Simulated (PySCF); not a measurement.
Property calculation, with input and output: SiNHClF$_{2}$

The run: property calculation of SiNHClF$_{2}$, multiplicity 2. Method and program: PBE0/def2-TZVP, UKS (PySCF 2.14.0).

The geometry comes from this level: PBE0-D4/def2-TZVP.

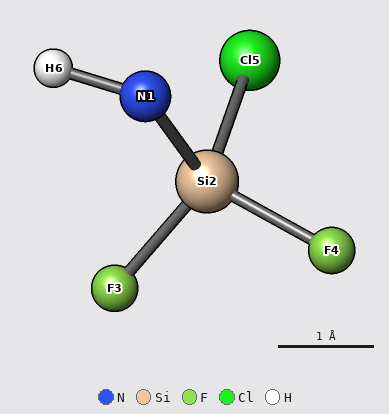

*The structure (ball-and-stick view, seen at a tilt; atoms are numbered from 1 in the order of the input).*

Bond lengths as drawn: Cl–Si 2.02 Å, F–Si 1.57 to 1.58 Å, H–N 1.02 Å and N–Si 1.72 Å.

**Input file (calc.py)**
```python
from pyscf import gto, dft

mol = gto.M(
    atom='mol.xyz',
    basis='def2-tzvp',
    verbose=3,
    max_memory=1860,
    charge=0,
    spin=1,
)

myscf = dft.UKS(mol)
myscf.xc = 'pbe0'
myscf.conv_tol = 1e-10
myscf.grids.level = 0
myscf.kernel()
if not myscf.converged:
    myscf = myscf.newton().run(myscf.mo_coeff, myscf.mo_occ)

energy = myscf.e_tot
print('E = %.10f Eh' % energy)
myscf.analyze()
quad = myscf.quad_moment()
```

**File mol.xyz**
```
6
ClF2HNSi
N      0.109700     0.566300     1.248600
Si     0.180200    -0.228500    -0.277000
F     -0.800000    -1.460700    -0.382700
F      1.631800    -0.788700    -0.495900
Cl    -0.242400     1.107700    -1.728900
H     -0.837300     0.739800     1.589700
```

Hardware: 1 thread of Intel Xeon @ 2.50GHz (Skylake/Cascade Lake), 16 GiB of memory available, shared host.

Launched with:
```bash
OMP_NUM_THREADS=1 python calc.py
```

**Output**
```
WARN: HOMO -0.294110414077723 >= LUMO -0.294110414077723

converged SCF energy = -1004.49077172823  <S^2> = 0.75359728  2S+1 = 2.003594
E = -1004.4907717282 Eh
**** MO energy ****
                             alpha | beta                alpha | beta
MO #1   energy= -101.729042052233  | -101.728654211915  occ= 1 | 1
MO #2   energy= -66.3607584808192  | -66.3608997463717  occ= 1 | 1
MO #3   energy= -24.7921487497981  | -24.7919021582917  occ= 1 | 1
MO #4   energy= -24.7888309720341  | -24.788777729703   occ= 1 | 1
MO #5   energy= -14.4396529910026  | -14.4206720791018  occ= 1 | 1
MO #6   energy= -9.55381390357306  | -9.55347908956379  occ= 1 | 1
MO #7   energy= -7.28725916135257  | -7.28670982195129  occ= 1 | 1
MO #8   energy= -7.28251531000409  | -7.28172588678848  occ= 1 | 1
MO #9   energy= -7.28193617984213  | -7.28164429763027  occ= 1 | 1
MO #10  energy= -5.42641658957815  | -5.42658220319849  occ= 1 | 1
MO #11  energy= -3.76296553543808  | -3.76295118516942  occ= 1 | 1
MO #12  energy= -3.76272075888282  | -3.76288202937428  occ= 1 | 1
MO #13  energy= -3.76046937084905  | -3.76079835132585  occ= 1 | 1
MO #14  energy= -1.26245946114537  | -1.26203024108645  occ= 1 | 1
MO #15  energy= -1.24244342914582  | -1.24209747686851  occ= 1 | 1
MO #16  energy= -0.913474670804164 | -0.885967442770369 occ= 1 | 1
MO #17  energy= -0.877423827202531 | -0.84434505212254  occ= 1 | 1
MO #18  energy= -0.607060858955414 | -0.604256120007257 occ= 1 | 1
MO #19  energy= -0.544085567628207 | -0.542378158159012 occ= 1 | 1
MO #20  energy= -0.526620860095914 | -0.521322469270462 occ= 1 | 1
MO #21  energy= -0.517958206965964 | -0.514942707578379 occ= 1 | 1
MO #22  energy= -0.486377786528556 | -0.481737376779505 occ= 1 | 1
MO #23  energy= -0.476456609349981 | -0.473693316323317 occ= 1 | 1
MO #24  energy= -0.463349528443767 | -0.462473019053584 occ= 1 | 1
MO #25  energy= -0.444723179149597 | -0.437492679257207 occ= 1 | 1
MO #26  energy= -0.399020218025158 | -0.380189011795164 occ= 1 | 1
MO #27  energy= -0.377817493492162 | -0.374816538003071 occ= 1 | 1
MO #28  energy= -0.363341350126237 | -0.333457176780153 occ= 1 | 1
MO #29  energy= -0.351156962623334 | -0.160471020007336 occ= 1 | 0
MO #30  energy= 0.0173811444270738 | 0.0237364977144489 occ= 0 | 0
MO #31  energy= 0.0569991639113297 | 0.0595810448272131 occ= 0 | 0
MO #32  energy= 0.0597732170947344 | 0.0607413978791431 occ= 0 | 0
MO #33  energy= 0.0870637283207904 | 0.103376185305827  occ= 0 | 0
MO #34  energy= 0.107746086461547  | 0.114029466279177  occ= 0 | 0
MO #35  energy= 0.142955118583923  | 0.145008355122707  occ= 0 | 0
MO #36  energy= 0.171742327627286  | 0.174377279016667  occ= 0 | 0
MO #37  energy= 0.187981681810494  | 0.190527937819581  occ= 0 | 0
MO #38  energy= 0.214186420494107  | 0.22003744714679   occ= 0 | 0
MO #39  energy= 0.259272811574625  | 0.261207805556189  occ= 0 | 0
MO #40  energy= 0.267845087662873  | 0.272258668335927  occ= 0 | 0
MO #41  energy= 0.285089909376995  | 0.292651869196398  occ= 0 | 0
MO #42  energy= 0.31421181508838   | 0.320402333767479  occ= 0 | 0
MO #43  energy= 0.33585290543225   | 0.350975496838412  occ= 0 | 0
MO #44  energy= 0.351909300502029  | 0.360531682102048  occ= 0 | 0
MO #45  energy= 0.379924445954237  | 0.38430159604471   occ= 0 | 0
MO #46  energy= 0.38824856841133   | 0.395425603499157  occ= 0 | 0
MO #47  energy= 0.398583983874821  | 0.416403431400638  occ= 0 | 0
MO #48  energy= 0.44150664290484   | 0.450104811355836  occ= 0 | 0
MO #49  energy= 0.461192415094609  | 0.471440649046828  occ= 0 | 0
MO #50  energy= 0.48058755459477   | 0.489780460341391  occ= 0 | 0
MO #51  energy= 0.49222496946967   | 0.494594836464948  occ= 0 | 0
MO #52  energy= 0.510263063946774  | 0.515894666183452  occ= 0 | 0
MO #53  energy= 0.543610507641296  | 0.551885365056358  occ= 0 | 0
MO #54  energy= 0.584207894925684  | 0.589450727449187  occ= 0 | 0
MO #55  energy= 0.600015950695025  | 0.605180137264807  occ= 0 | 0
MO #56  energy= 0.633472933823438  | 0.635755326982893  occ= 0 | 0
MO #57  energy= 0.638909934476288  | 0.644896942622247  occ= 0 | 0
MO #58  energy= 0.642534978575311  | 0.648805916161106  occ= 0 | 0
MO #59  energy= 0.658233623762042  | 0.66151895473364   occ= 0 | 0
MO #60  energy= 0.734709699043438  | 0.735851700807504  occ= 0 | 0
MO #61  energy= 0.74047846666459   | 0.742770401837792  occ= 0 | 0
MO #62  energy= 0.7520187654547    | 0.753315581233848  occ= 0 | 0
MO #63  energy= 0.895338854425359  | 0.897884150446181  occ= 0 | 0
MO #64  energy= 0.92310564618514   | 0.927485049435981  occ= 0 | 0
MO #65  energy= 0.938688704609483  | 0.942335298230148  occ= 0 | 0
MO #66  energy= 0.968538474637209  | 0.984250848934253  occ= 0 | 0
MO #67  energy= 0.99425300794251   | 0.996128237342128  occ= 0 | 0
MO #68  energy= 1.00314586757005   | 1.00616872503882   occ= 0 | 0
MO #69  energy= 1.00959199118993   | 1.01938950649072   occ= 0 | 0
MO #70  energy= 1.05259236072259   | 1.0637915678568    occ= 0 | 0
MO #71  energy= 1.0634674023187    | 1.0699435340585    occ= 0 | 0
MO #72  energy= 1.09615215853891   | 1.10037027699603   occ= 0 | 0
MO #73  energy= 1.14023342007506   | 1.15110530314035   occ= 0 | 0
MO #74  energy= 1.15631468357617   | 1.16946815330549   occ= 0 | 0
MO #75  energy= 1.20197729500506   | 1.20622177749797   occ= 0 | 0
MO #76  energy= 1.28413505142794   | 1.29108250505891   occ= 0 | 0
MO #77  energy= 1.315310650048     | 1.32617948068826   occ= 0 | 0
MO #78  energy= 1.33675120347547   | 1.34408958253354   occ= 0 | 0
MO #79  energy= 1.38562851412121   | 1.39413518233744   occ= 0 | 0
MO #80  energy= 1.50219770131629   | 1.50484288917709   occ= 0 | 0
MO #81  energy= 1.51637353759774   | 1.53720850929215   occ= 0 | 0
MO #82  energy= 1.53961761340647   | 1.56474313336938   occ= 0 | 0
MO #83  energy= 1.57895001610879   | 1.59244938487215   occ= 0 | 0
MO #84  energy= 1.59365032700819   | 1.59710232332149   occ= 0 | 0
MO #85  energy= 1.61941075440135   | 1.62246625665433   occ= 0 | 0
MO #86  energy= 1.77206381628554   | 1.7753571618302    occ= 0 | 0
MO #87  energy= 1.78882610633778   | 1.79030486672308   occ= 0 | 0
MO #88  energy= 1.84337149614656   | 1.85281858923319   occ= 0 | 0
MO #89  energy= 1.85962800743098   | 1.86137979406661   occ= 0 | 0
MO #90  energy= 1.88272959464523   | 1.89176746357037   occ= 0 | 0
MO #91  energy= 1.9205647217078    | 1.9271981924146    occ= 0 | 0
MO #92  energy= 1.95093545277982   | 1.95735630777597   occ= 0 | 0
MO #93  energy= 1.96761106050758   | 1.97011115014241   occ= 0 | 0
MO #94  energy= 1.9900979981841    | 1.99814863891382   occ= 0 | 0
MO #95  energy= 2.00870400162687   | 2.02558095117214   occ= 0 | 0
MO #96  energy= 2.02864488411913   | 2.04098942832199   occ= 0 | 0
MO #97  energy= 2.06141703202954   | 2.063118509672     occ= 0 | 0
MO #98  energy= 2.06409237177109   | 2.06824158355299   occ= 0 | 0
MO #99  energy= 2.09527829539638   | 2.11130118201442   occ= 0 | 0
MO #100 energy= 2.15728399104012   | 2.16387069513665   occ= 0 | 0
MO #101 energy= 2.20631916395789   | 2.2087459535534    occ= 0 | 0
MO #102 energy= 2.21801647949609   | 2.21869117196542   occ= 0 | 0
MO #103 energy= 2.22565210563665   | 2.22819593502157   occ= 0 | 0
MO #104 energy= 2.28494430595038   | 2.29567557934467   occ= 0 | 0
MO #105 energy= 2.33910922244872   | 2.37657155586252   occ= 0 | 0
MO #106 energy= 2.39880049807135   | 2.41397880968263   occ= 0 | 0
MO #107 energy= 2.44692912114403   | 2.45364046199389   occ= 0 | 0
MO #108 energy= 2.49876548180804   | 2.50422948530506   occ= 0 | 0
MO #109 energy= 2.52406702063605   | 2.52644183976006   occ= 0 | 0
MO #110 energy= 2.53099351175485   | 2.53545682762548   occ= 0 | 0
MO #111 energy= 2.55960343656269   | 2.56245218409437   occ= 0 | 0
MO #112 energy= 2.56277040009613   | 2.56618445760172   occ= 0 | 0
MO #113 energy= 2.57810833710572   | 2.5799533352022    occ= 0 | 0
MO #114 energy= 2.59700508383749   | 2.59833332552981   occ= 0 | 0
MO #115 energy= 2.66127319990977   | 2.66198398473351   occ= 0 | 0
MO #116 energy= 2.74944006483016   | 2.76069343355292   occ= 0 | 0
MO #117 energy= 2.91278904643502   | 2.91722037376608   occ= 0 | 0
MO #118 energy= 3.10359229631712   | 3.12871931425462   occ= 0 | 0
MO #119 energy= 3.30477684583064   | 3.30649080087858   occ= 0 | 0
MO #120 energy= 3.32364007422329   | 3.32430198992905   occ= 0 | 0
MO #121 energy= 3.33668645123208   | 3.33817772328863   occ= 0 | 0
MO #122 energy= 3.38271652015539   | 3.38655128498371   occ= 0 | 0
MO #123 energy= 3.66857546332491   | 3.67071460465328   occ= 0 | 0
MO #124 energy= 3.76440571661833   | 3.76562959412865   occ= 0 | 0
MO #125 energy= 3.89656025064891   | 3.94505071848629   occ= 0 | 0
MO #126 energy= 3.92058297294045   | 3.96281606488932   occ= 0 | 0
MO #127 energy= 3.97348243060639   | 4.00699483452003   occ= 0 | 0
MO #128 energy= 4.03774742736754   | 4.07220059184188   occ= 0 | 0
MO #129 energy= 4.08631498160548   | 4.10757670325909   occ= 0 | 0
MO #130 energy= 4.1354509429063    | 4.1748219002078    occ= 0 | 0
MO #131 energy= 4.22087883440577   | 4.27379009308216   occ= 0 | 0
MO #132 energy= 4.34323802920387   | 4.35019478720104   occ= 0 | 0
MO #133 energy= 4.55993461090706   | 4.63665305080076   occ= 0 | 0
MO #134 energy= 4.65272123036269   | 4.73809343414315   occ= 0 | 0
MO #135 energy= 4.7910001970931    | 4.86336656174937   occ= 0 | 0
MO #136 energy= 4.89898858699183   | 4.91445143192035   occ= 0 | 0
MO #137 energy= 4.97992008322424   | 5.00661187982784   occ= 0 | 0
MO #138 energy= 5.44036051489545   | 5.45872371652086   occ= 0 | 0
MO #139 energy= 6.24934419970555   | 6.25012869085854   occ= 0 | 0
MO #140 energy= 6.30080796177157   | 6.30067938091926   occ= 0 | 0
MO #141 energy= 6.44600573230915   | 6.447375420887     occ= 0 | 0
MO #142 energy= 6.83763155326457   | 6.83788441239418   occ= 0 | 0
MO #143 energy= 6.8416765552858    | 6.84203004600486   occ= 0 | 0
MO #144 energy= 6.85043962453755   | 6.85076675543605   occ= 0 | 0
MO #145 energy= 6.855127754556     | 6.85544297254073   occ= 0 | 0
MO #146 energy= 6.86193983399753   | 6.86216229102946   occ= 0 | 0
MO #147 energy= 6.86665307934226   | 6.86680016352218   occ= 0 | 0
MO #148 energy= 6.87684634040413   | 6.8770987195688    occ= 0 | 0
MO #149 energy= 6.9071101945761    | 6.90742819388901   occ= 0 | 0
MO #150 energy= 6.91401134308631   | 6.91411181454059   occ= 0 | 0
MO #151 energy= 6.9300369381828    | 6.93037327320959   occ= 0 | 0
MO #152 energy= 6.94126674403445   | 6.94147767206199   occ= 0 | 0
MO #153 energy= 6.98331597358987   | 6.98379272671699   occ= 0 | 0
MO #154 energy= 7.16183834332622   | 7.16255407156125   occ= 0 | 0
MO #155 energy= 7.28942968653863   | 7.28954918221984   occ= 0 | 0
MO #156 energy= 8.30581331984253   | 8.30629467338733   occ= 0 | 0
MO #157 energy= 8.3145180560123    | 8.31509867544038   occ= 0 | 0
MO #158 energy= 8.32897479583173   | 8.32938738926314   occ= 0 | 0
MO #159 energy= 8.3814155398846    | 8.38185211464783   occ= 0 | 0
MO #160 energy= 8.58866282702312   | 8.58918128827042   occ= 0 | 0
MO #161 energy= 8.59174957889208   | 8.5921593147911    occ= 0 | 0
MO #162 energy= 8.62721799119418   | 8.62760930933317   occ= 0 | 0
MO #163 energy= 8.66413597533409   | 8.66431949252356   occ= 0 | 0
MO #164 energy= 8.72232466601191   | 8.72267805733984   occ= 0 | 0
MO #165 energy= 8.86543711103067   | 8.86567920334028   occ= 0 | 0
MO #166 energy= 10.7656992197958   | 10.7659133049146   occ= 0 | 0
MO #167 energy= 10.7736196827475   | 10.7745907815016   occ= 0 | 0
MO #168 energy= 10.9573239914586   | 10.9579609542471   occ= 0 | 0
MO #169 energy= 11.8330167569299   | 11.8332748130206   occ= 0 | 0
MO #170 energy= 24.9183555631217   | 24.9187954742287   occ= 0 | 0
MO #171 energy= 31.605976272965    | 31.6236548635011   occ= 0 | 0
MO #172 energy= 56.9738457220061   | 56.9739652679507   occ= 0 | 0
MO #173 energy= 57.0575205579079   | 57.0576266789299   occ= 0 | 0

To work with the spin densities directly, `use mulliken_meta_spin()` only printing them here.

 ** Mulliken spin pop alpha/beta on meta-lowdin orthogonal AOs **
 ** Mulliken Spin Density (per atom)  **
spin density of  0 N =      0.97252
spin density of  1 Si =      0.00516
spin density of  2 F =      0.00628
spin density of  3 F =      0.00205
spin density of  4 Cl =      0.03758
spin density of  5 H =     -0.02359
 ** Mulliken pop alpha/beta on meta-lowdin orthogonal AOs **
 ** Mulliken atomic charges   ( Nelec_alpha | Nelec_beta ) **
charge of  0N =     -0.52425  (     4.24839      3.27587 )
charge of  1Si =      1.49457  (     6.25529      6.25014 )
charge of  2F =     -0.48685  (     4.74657      4.74029 )
charge of  3F =     -0.48164  (     4.74185      4.73979 )
charge of  4Cl =     -0.25598  (     8.64678      8.60920 )
charge of  5H =      0.25416  (     0.36113      0.38472 )
Dipole moment(X, Y, Z, Debye): -1.54310,  0.68792,  0.57903
Traceless quadrupole moment (Debye*A):
```

**Summary**

```tsv
quantity	value
outcome	converged
total energy	−1004.490772 hartree
basis functions	173
⟨S²⟩	0.754
dipole moment	1.79 D
wall time	29 s
peak memory	1 GiB
```
